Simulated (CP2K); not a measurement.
1-propanol has these distinct C atoms: C1 (bonded to C and 3 H), C2 (bonded to 2 C and 2 H) and C3 (bonded to C, O and 2 H).

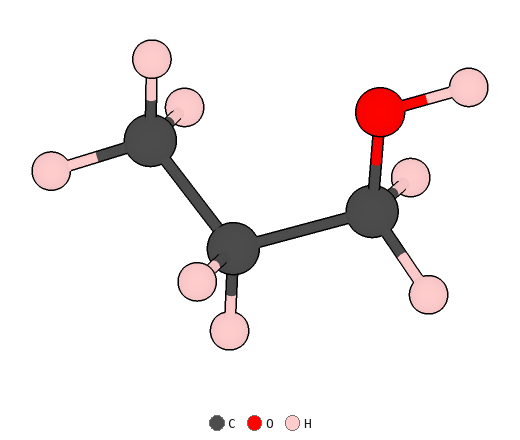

The molecule (carbon dark grey, oxygen red, hydrogen pink).

```xyz
12

C    -1.2389    0.6705    0.3838
C    -0.5195   -0.4656   -0.3471
C     0.9891   -0.2775   -0.4134
O     1.5122   -0.2944    0.9327
H    -2.3254    0.5098    0.3992
H    -1.0493    1.6369   -0.1071
H    -0.8898    0.7484    1.4210
H    -0.7301   -1.4280    0.1446
H    -0.8919   -0.5533   -1.3802
H     1.2264    0.6856   -0.9026
H     1.4463   -1.0852   -1.0122
H     2.4709   -0.1471    0.8814
```

Their partial C K spectra (CP2K XAS_TDP, all-electron GAPW, PBEh(45%), aug-cc-pVDZ, TDA, GW2X-corrected core level, no relativity) are given in random order, each times the number of alike atoms.

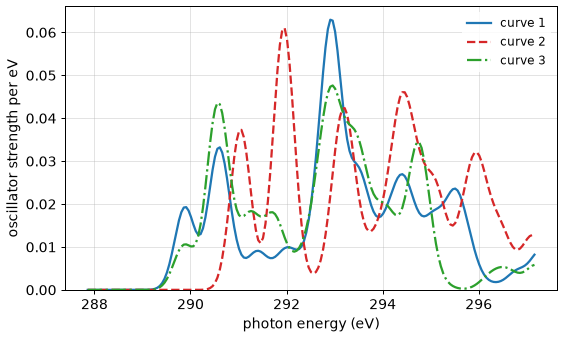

Gaussian full width 0.5 eV, oscillator strength per eV, alike atoms added, rows of zeros left out.

Which curve belongs to which atom?

Curve 1: C2 (bonded to 2 C and 2 H), leading line at 289.88 eV (f = 0.010 an atom), ionisation energy 291.86 eV, term value 1.98 eV. Curve 2: C3 (bonded to C, O and 2 H), leading line at 291.04 eV (f = 0.020 an atom), ionisation energy 293.44 eV, term value 2.40 eV. Curve 3: C1 (bonded to C and 3 H), leading line at 290.50 eV (f = 0.016 an atom), ionisation energy 291.73 eV, term value 1.23 eV. The leading line of an atom is its first one with 35 % of the strongest within 2.5 eV of its lowest line over the strength cut. A line lies at the core ionisation energy, which rises as an atom loses charge to its neighbours or to a π system, less the term value, which is large for a low π* or σ* orbital with weight on that atom.

Measured cost: 24 s on 2 threads of Arm Neoverse V2, shared host (CP2K, core-level spectrum, PBEh(45%), all-electron, C3H8O, 12 atoms, basis aug-cc-pVDZ).

[Banner, clock and machine lines of the logs are left out without a mark of their own.]

[Logs are printed without paths, hosts, clocks, repeated set-up lines and the standing remarks that a program may print on its own settings, such as how far it seeks lower states.]

[Hosts, paths, dates, database ids (printed as entryN), source tags and the programs' standing remarks are cut or masked in the printed files.]
